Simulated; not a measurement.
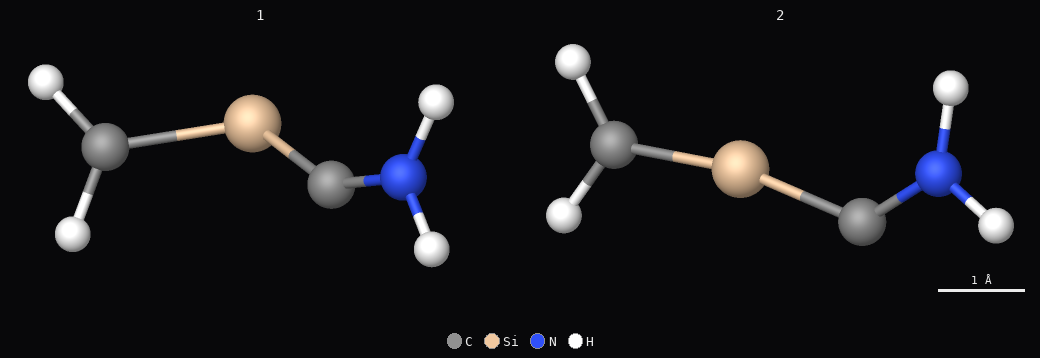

Two geometries of C2H4NSi (charge +1), drawn at one scale. One is the start of a relaxation, the other its converged end. Style: ball-and-stick. Shown at a tilt.

The calculation used RKS PBE0-D4/def2-TZVP. (force threshold 0.005 eV/Å; at most 200 steps)

Q: Which geometry has the lower energy?

A: Structure 1 is the relaxed one. The Si atom moves most after the best rigid fit: 0.90 Å. By element the largest moves are Si 0.90 Å, H 0.76 Å, C 0.52 Å, N 0.19 Å. Some distances before and after: C–Si 1.802 → 1.734 Å, C–N 1.284 → 1.264 Å, C–H 1.082 → 1.088 Å, C–Si 1.747 → 1.742 Å. Bond angles that change, for instance: C–Si–C 169.2° → 117.1°, Si–C–N 133.4° → 151.1°, C–N–H 128.2° → 124.3°. The energy falls by 11.2 kcal/mol in 25 accepted moves (28 points after the start). Largest force component: 1.3 eV/Å at the start, 0.0033 eV/Å at the end. The line search rejected the trial steps at points 10, 13, 17 of the run, counted from 0. The forces were under the threshold at step 11 (counted from 0), but the run went on from there. The run took 76 s on 2 threads of AMD EPYC 7R43 64-Core, with other jobs on the host.
